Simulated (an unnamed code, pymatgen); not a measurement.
# Powder patterns of Zn2Si3Ni with pymatgen

Aim: the powder lines of Zn2Si3Ni, from the structure by a short script. A made-up structure: cell and coordinates come from a PBE relaxation of a made-up starting structure.

Library: pymatgen 2026.9.24; kinematic powder X-ray diffraction, neutral independent atoms without anomalous dispersion, Lorentz-polarisation factor of an unpolarised beam without monochromator. For the neutron runs: kinematic powder neutron diffraction, constant wavelength, bound coherent scattering lengths of natural elements, Lorentz factor 1/(sin² θ cos θ), nuclear scattering alone.

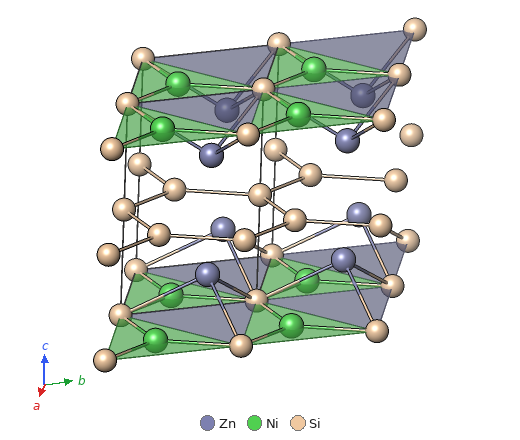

The cell (zinc blue, nickel green, silicon light orange).

## Run 1: Cu Kα1 X-rays, λ = 1.54056 Å

Contents of POSCAR:

```
sample
1.0
    4.0876413100     0.0000000000     0.0000000000
   -2.0438206600     3.5400012200     0.0000000000
    0.0000000000     0.0000000000     6.0989847000
Zn Ni Si
2 1 3
Direct
0.33333333 0.66666667 0.78181000
0.33333333 0.66666667 0.21819000
0.66666667 0.33333333 0.00000000
0.00000000 0.00000000 0.50000000
0.00000000 0.00000000 0.00000000
0.66666667 0.33333333 0.50000000
```

Contents of run.py:

```python
from pymatgen.analysis.diffraction.xrd import XRDCalculator
from pymatgen.core import Structure

s = Structure.from_file("POSCAR")
print(s.composition.formula, "|", len(s), "sites | density %.3f g/cm^3" % s.density)
calc = XRDCalculator(wavelength="CuKa1", debye_waller_factors={"Zn": 0.76, "Ni": 0.68, "Si": 1.02})
pat = calc.get_pattern(s, two_theta_range=(10, 70))
print("2theta      d       I   hkl x multiplicity")
for tt, d, i, hkls in zip(pat.x, pat.d_hkls, pat.y, pat.hkls):
    if i >= 0.1:
        print("%7.3f %7.4f %7.2f  " % (tt, d, i) + " ".join("(" + " ".join(map(str, h["hkl"])) + ")x%d" % h["multiplicity"] for h in hkls))
```

```console
$ python run.py
```

```text
Zn2 Si3 Ni1 | 6 sites | density 5.151 g/cm^3
2theta      d       I   hkl x multiplicity
 14.511  6.0990   18.68  (0 0 0 1)x2
 25.135  3.5400   20.28  (1 0 -1 0)x6
 29.143  3.0616    5.78  (1 0 -1 1)x12
 29.262  3.0495    0.37  (0 0 0 2)x2
 38.950  2.3104  100.00  (1 0 -1 2)x12
 44.281  2.0438   65.50  (2 -1 -1 0)x6
 44.530  2.0330    0.47  (0 0 0 3)x2
 46.842  1.9379    5.59  (2 -1 -1 1)x12
 51.594  1.7700    2.72  (2 0 -2 0)x6
 51.816  1.7630   10.07  (1 0 -1 3)x12
 53.891  1.6999    0.92  (2 0 -2 1)x12
 53.963  1.6978    0.21  (2 -1 -1 2)x12
 60.421  1.5308   23.49  (2 0 -2 2)x12
 60.687  1.5247    5.46  (0 0 0 4)x2
 64.608  1.4414    0.82  (2 -1 -1 3)x12
 66.741  1.4004    0.62  (1 0 -1 4)x12
```

Time and hardware: 2.5 s on 4 threads of AMD EPYC 7B13 (Zen 3), on a shared host, peak memory 0.16 GiB.

16 lines are printed; the strongest is 102 at 38.95° (d = 2.310 Å).

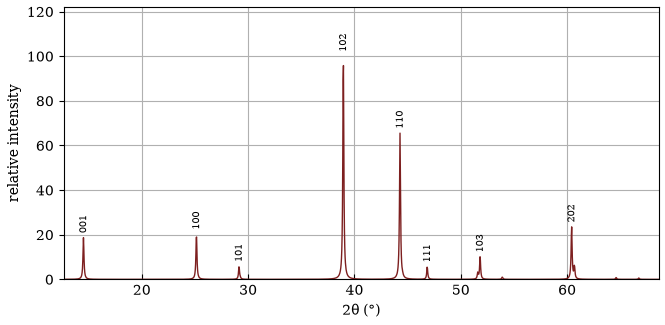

## Run 2: neutrons of λ = 1.622 Å

Contents of sample.cif:

```cif
data_sample
_cell_length_a 4.08764
_cell_length_b 4.08764
_cell_length_c 6.09898
_cell_angle_alpha 90.0000
_cell_angle_beta 90.0000
_cell_angle_gamma 120.0000
_space_group_name_H-M_alt 'P-6m2'
_space_group_IT_number 187
loop_
_space_group_symop_operation_xyz
  'x,y,z'
  '-x+y,-x,-z'
  '-y,x-y,z'
  'x,y,-z'
  '-x+y,-x,z'
  '-y,x-y,-z'
  '-y,-x,-z'
  'x,x-y,z'
  '-x+y,y,-z'
  '-y,-x,z'
  'x,x-y,-z'
  '-x+y,y,z'
loop_
_atom_site_label
_atom_site_type_symbol
_atom_site_fract_x
_atom_site_fract_y
_atom_site_fract_z
_atom_site_occupancy
  Zn1 Zn 0.333333 0.666667 0.78181 1
  Ni1 Ni 0.666667 0.333333 0.000000 1
  Si1 Si 0.000000 0.000000 0.500000 1
  Si2 Si 0.000000 0.000000 0.000000 1
  Si3 Si 0.666667 0.333333 0.500000 1
```

File run.py:

```python
from pymatgen.analysis.diffraction.neutron import NDCalculator
from pymatgen.io.cif import CifParser

s = CifParser("sample.cif", occupancy_tolerance=1.01).parse_structures(primitive=False)[0]
print(s.composition.formula, "|", len(s), "sites | density %.3f g/cm^3" % s.density)
calc = NDCalculator(wavelength=1.622, debye_waller_factors={"Zn": 0.46, "Ni": 0.42, "Si": 0.59})
pat = calc.get_pattern(s, two_theta_range=(5, 90))
print("two_theta,d_spacing,intensity,reflections")
for tt, d, i, hkls in zip(pat.x, pat.d_hkls, pat.y, pat.hkls):
    if i < 1:
        continue
    print(f"{tt:.3f},{d:.4f},{i:.2f}," + " ".join("(" + " ".join(map(str, h["hkl"])) + ")x%d" % h["multiplicity"] for h in hkls))
```

```console
$ python run.py
```

```text
Zn2 Si3 Ni1 | 6 sites | density 5.151 g/cm^3
two_theta,d_spacing,intensity,reflections
15.283,6.0990,15.97,(0 0 0 1)x2
26.488,3.5400,6.55,(1 0 -1 0)x6
30.721,3.0616,10.09,(1 0 -1 1)x12
30.846,3.0495,8.55,(0 0 0 2)x2
41.099,2.3104,100.00,(1 0 -1 2)x12
46.757,2.0438,90.56,(2 -1 -1 0)x6
49.479,1.9379,10.13,(2 -1 -1 1)x12
54.541,1.7700,1.73,(2 0 -2 0)x6
54.777,1.7630,14.14,(1 0 -1 3)x12
56.992,1.6999,3.29,(2 0 -2 1)x12
57.069,1.6978,16.31,(2 -1 -1 2)x12
63.981,1.5308,45.78,(2 0 -2 2)x12
64.267,1.5247,14.03,(0 0 0 4)x2
70.779,1.4004,3.18,(1 0 -1 4)x12
74.621,1.3380,2.13,(3 -1 -2 0)x12
74.820,1.3349,8.65,(2 0 -2 3)x12
76.712,1.3069,4.21,(3 -1 -2 1)x24
82.891,1.2252,62.68,(3 -1 -2 2)x24
83.150,1.2221,57.68,(2 -1 -1 4)x12
83.344,1.2198,2.60,(0 0 0 5)x2
86.832,1.1800,33.89,(3 0 -3 0)x6
88.859,1.1585,4.23,(3 0 -3 1)x12
89.181,1.1552,2.36,(2 0 -2 4)x12
89.373,1.1533,4.05,(1 0 -1 5)x12
```

Time and hardware: 1.4 s on 4 threads of AMD EPYC 7B13 (Zen 3), with other jobs on the host, peak memory 0.16 GiB.

24 lines are printed; the strongest is 102 at 41.10° (d = 2.310 Å).

**Reading.** The cell of run 1 is hexagonal, P-6m2. In the true structure no condition holds for general hkl: the lattice is primitive. The space group sets no further condition on zones or rows. Absences alone leave P3, P-3, P312, P321, P3m1, P31m, P-31m, P-3m1, P6, P-6, P6/m, P622, P6mm, P-6m2, P-62m and P6/mmm; intensities must choose among them. pymatgen writes hexagonal indices with four numbers and prints one member of each family of equal d, which need not be the member that the centring allows; its multiplicities count absent members too.

[Logs are printed without paths, hosts, clocks, repeated set-up lines and the standing remarks that a program may print on its own settings, such as how far it seeks lower states.]

[A formula made up here can match a known compound.]
